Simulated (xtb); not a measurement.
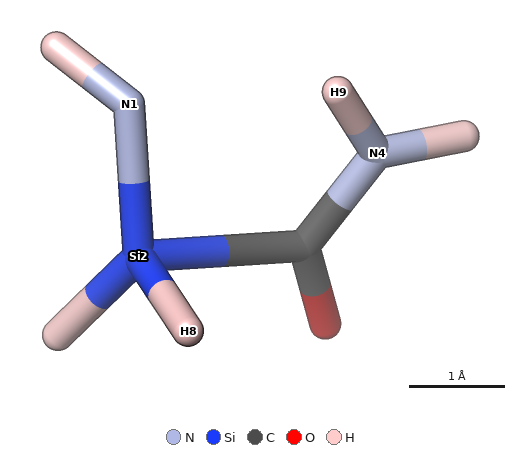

Fig. 1: The input geometry (stick view, seen at an oblique angle; atoms are numbered from 1 in the order of the input). Bond lengths as drawn: C–N 1.32 Å, C–O 1.20 Å, C–Si 2.01 Å, H–N 1.01 Å, H–Si 1.46 to 1.47 Å and N–Si 1.65 Å.

# Geometry relaxation, with input and output: CH₅N₂OSi (part 1 of 3)

- system: CH₅N₂OSi, multiplicity 2, SMILES [NH][SiH2]C(N)=O
- method: GFN2-xTB (xtb 6.7.1)

The geometry comes from this level: GFN2-xTB.

What the program printed
```
* xtb version 6.7.1
   ID    Z sym.   atoms
    1    7 N      1, 4
    2   14 Si     2
    3    6 C      3
    4    8 O      5
    5    1 H      6-10

           -------------------------------------------------
          |                Calculation Setup                |
           -------------------------------------------------

          program call               : xtb struc.xyz --gfn2 --ohess vtight --input xtb.inp
          coordinate file            : struc.xyz
          omp threads                :                     1

           -------------------------------------------------
          |                 G F N 2 - x T B                 |
           -------------------------------------------------

      * Hamiltonian:
        H0-scaling (s, p, d)           1.850000    2.230000    2.230000
        zeta-weighting                 0.500000
      * Dispersion:
        s8                             2.700000
        a1                             0.520000
        a2                             5.000000
        s9                             5.000000
      * Repulsion:
        kExp                           1.500000    1.000000
        rExp                           1.000000
      * Coulomb:
        alpha                          2.000000
        third order                    shell-resolved
        anisotropic                    true
        a3                             3.000000
        a5                             4.000000
        cn-shift                       1.200000
        cn-exp                         4.000000
        max-rad                        5.000000

          ...................................................
          :                      SETUP                      :
          :.................................................:
          :  # basis functions                  31          :
          :  # atomic orbitals                  30          :
          :  # shells                           16          :
          :  # electrons                        29          :
          :  max. iterations                   250          :
          :  Hamiltonian                  GFN2-xTB          :
          :  restarted?                      false          :
          :  GBSA solvation                  false          :
          :  PC potential                    false          :
          :  electronic temp.          300.0000000     K    :
          :  accuracy                    1.0000000          :
          :  -> integral cutoff          0.2500000E+02      :
          :  -> integral neglect         0.1000000E-07      :
          :  -> SCF convergence          0.1000000E-05 Eh   :
          :  -> wf. convergence          0.1000000E-03 e    :
          :  Broyden damping             0.4000000          :
          :  net charge                          0          :
          :  unpaired electrons                  1          :
          ...................................................

 iter      E             dE          RMSdq      gap      omega  full diag
   1    -16.3796318 -0.163796E+02  0.754E+00    3.70       0.0  T
   2    -16.4412252 -0.615934E-01  0.527E+00    3.21       1.0  T
   3    -16.4274423  0.137829E-01  0.297E+00    2.97       1.0  T
   4    -16.3959083  0.315340E-01  0.270E+00    3.49       1.0  T
   5    -16.4458451 -0.499368E-01  0.122E+00    3.28       1.0  T
   6    -16.4504484 -0.460326E-02  0.434E-01    3.15       1.0  T
   7    -16.4503364  0.112017E-03  0.287E-01    3.20       1.0  T
   8    -16.4504401 -0.103753E-03  0.183E-01    3.19       1.0  T
   9    -16.4505382 -0.980677E-04  0.658E-02    3.19       1.0  T
  10    -16.4505641 -0.259533E-04  0.234E-02    3.17       1.3  T
  11    -16.4505659 -0.175626E-05  0.174E-02    3.18       1.8  T
  12    -16.4505681 -0.217960E-05  0.382E-03    3.17       8.3  T
  13    -16.4505681 -0.552416E-07  0.202E-03    3.17      15.7  T
  14    -16.4505682 -0.356163E-07  0.509E-04    3.17      62.2  T
  15    -16.4505682 -0.182548E-08  0.986E-05    3.17     320.6  T

   *** convergence criteria satisfied after 15 iterations ***

         #    Occupation            Energy/Eh            Energy/eV
      -------------------------------------------------------------
         1        2.0000           -0.7367140             -20.0470
       ...           ...                  ...                  ...
         9        2.0000           -0.4946437             -13.4599
        10        2.0000           -0.4564814             -12.4215
        11        2.0000           -0.4502390             -12.2516
        12        2.0000           -0.4214952             -11.4695
        13        2.0000           -0.3871473             -10.5348
        14        2.0000           -0.3800357             -10.3413
        15        1.0000           -0.3470188              -9.4429 (HOMO)
        16                         -0.2303633              -6.2685 (LUMO)
        17                         -0.1621069              -4.4112
        18                         -0.1384283              -3.7668
        19                         -0.1047180              -2.8495
        20                         -0.0200020              -0.5443
       ...                                ...                  ...
        30                          0.8655080              23.5517
      -------------------------------------------------------------
                  HL-Gap            0.1166556 Eh            3.1744 eV
             Fermi-level           -0.3261090 Eh           -8.8739 eV

 SCC (total)                   0 d,  0 h,  0 min,  0.008 sec
 SCC setup                      ...        0 min,  0.000 sec (  1.107%)
 Dispersion                     ...        0 min,  0.000 sec (  0.561%)
 classical contributions        ...        0 min,  0.000 sec (  0.212%)
 integral evaluation            ...        0 min,  0.001 sec ( 11.834%)
 iterations                     ...        0 min,  0.005 sec ( 59.103%)
 molecular gradient             ...        0 min,  0.002 sec ( 25.430%)
 printout                       ...        0 min,  0.000 sec (  1.612%)

         :::::::::::::::::::::::::::::::::::::::::::::::::::::
         ::                     SUMMARY                     ::
         :::::::::::::::::::::::::::::::::::::::::::::::::::::
         :: total energy             -16.272176473996 Eh    ::
         :: gradient norm              0.000918770496 Eh/a0 ::
         :: HOMO-LUMO gap              3.174359157318 eV    ::
         ::.................................................::
         :: SCC energy               -16.450562732738 Eh    ::
         :: -> isotropic ES            0.053527695283 Eh    ::
         :: -> anisotropic ES          0.002436973369 Eh    ::
         :: -> anisotropic XC         -0.003833843648 Eh    ::
         :: -> dispersion             -0.005802067626 Eh    ::
         :: repulsion energy           0.178386258742 Eh    ::
         :: add. restraining           0.000000000000 Eh    ::
         :: total charge               0.000000000016 e     ::
         :::::::::::::::::::::::::::::::::::::::::::::::::::::

      -----------------------------------------------------------
     |                   =====================                   |
     |                        A N C O P T                        |
     |                   =====================                   |
     |               Approximate Normal Coordinate               |
     |                Rational Function Optimizer                |
      -----------------------------------------------------------
      -----------------------------------------------------------
     |                   =====================                   |
     |                        A N C O P T                        |
     |                   =====================                   |
     |               Approximate Normal Coordinate               |
     |                Rational Function Optimizer                |
      -----------------------------------------------------------

          ...................................................
          :                      SETUP                      :
          :.................................................:
          :   optimization level         verytight          :
          :   max. optcycles                   200          :
          :   ANC micro-cycles                  20          :
          :   degrees of freedom                24          :
          :.................................................:
          :   RF solver                   davidson          :
          :   write xtbopt.log                true          :
          :   linear?                        false          :
          :   energy convergence         0.1000000E-06 Eh   :
          :   grad. convergence          0.2000000E-03 Eh/α :
          :   maxmium RF displ.          1.0000000          :
          :   Hlow (freq-cutoff)         0.1000000E-01      :
          :   Hmax (freq-cutoff)         5.0000000          :
          :   S6 in model hess.         20.0000000          :
          ...................................................

generating ANC from exact Hessian ...
Using Lindh-Hessian (1995)
 Shifting diagonal of input Hessian by    7.5423856659816591E-003
 Lowest  eigenvalues of input Hessian
    0.000000    0.000000    0.000000    0.000000    0.000000    0.000000
    0.010000    0.011971    0.013353    0.019521    0.020148    0.025976
    0.044831    0.049349    0.067320    0.077079    0.140841    0.154594
 Highest eigenvalues
    0.801079    1.004425    1.521293    1.679773    1.857790    2.412797

........................................................................
.............................. CYCLE    1 ..............................
........................................................................

 iter      E             dE          RMSdq      gap      omega  full diag
   1    -16.4505682 -0.164506E+02  0.274E-05    3.17       0.0  T
   2    -16.4505682  0.108642E-10  0.373E-05    3.17     846.8  T
   3    -16.4505682 -0.150102E-10  0.101E-05    3.17    3128.1  T
     SCC iter.                  ...        0 min,  0.002 sec
     gradient                   ...        0 min,  0.003 sec
 * total energy  :   -16.2721765 Eh     change       -0.7771561E-10 Eh
   gradient norm :     0.0009182 Eh/α   predicted     0.0000000E+00 (-100.00%)
   displ. norm   :     0.0057620 α      lambda       -0.1032854E-05
   maximum displ.:     0.0035990 α      in ANC's #1, #5, #3, ...

........................................................................
.............................. CYCLE    2 ..............................
........................................................................

 iter      E             dE          RMSdq      gap      omega  full diag
   1    -16.4504647 -0.164505E+02  0.106E-02    3.17       0.0  T
   2    -16.4504648 -0.417649E-07  0.719E-03    3.17       4.4  T
   3    -16.4504644  0.420517E-06  0.734E-03    3.17       4.3  T
   4    -16.4504648 -0.420187E-06  0.286E-03    3.17      11.0  T
   5    -16.4504648 -0.648393E-07  0.746E-04    3.17      42.4  T
   6    -16.4504648 -0.125873E-08  0.313E-04    3.17     101.1  T
     SCC iter.                  ...        0 min,  0.002 sec
     gradient                   ...        0 min,  0.002 sec
 * total energy  :   -16.2721774 Eh     change       -0.8789752E-06 Eh
   gradient norm :     0.0003094 Eh/α   predicted    -0.5156005E-06 ( -41.34%)
   displ. norm   :     0.0063256 α      lambda       -0.3853102E-06
   maximum displ.:     0.0049758 α      in ANC's #1, #4, #5, ...

........................................................................
.............................. CYCLE    3 ..............................
........................................................................

 iter      E             dE          RMSdq      gap      omega  full diag
   1    -16.4504673 -0.164505E+02  0.781E-03    3.17       0.0  T
   2    -16.4504673  0.205030E-08  0.504E-03    3.17       6.3  T
   3    -16.4504670  0.348704E-06  0.615E-03    3.17       5.1  T
   4    -16.4504674 -0.368202E-06  0.101E-03    3.17      31.4  T
   5    -16.4504674 -0.237212E-08  0.570E-04    3.17      55.5  T
   6    -16.4504674 -0.756959E-09  0.208E-04    3.17     152.2  T
     SCC iter.                  ...        0 min,  0.002 sec
     gradient                   ...        0 min,  0.002 sec
 * total energy  :   -16.2721776 Eh     change       -0.2728732E-06 Eh
   gradient norm :     0.0003157 Eh/α   predicted    -0.1913481E-06 ( -29.88%)
   displ. norm   :     0.0030971 α      lambda       -0.1140780E-06
   maximum displ.:     0.0024566 α      in ANC's #1, #2, #9, ...
```

Run time: the xtb run behind this (10 atoms in its input) took 0.51 s of wall time on one thread of Intel Xeon Platinum 8259CL (Skylake/Cascade Lake). Launch command: `xtb struc.xyz --gfn2 --ohess vtight --input xtb.inp > xtb.out`. The host was shared with other jobs.
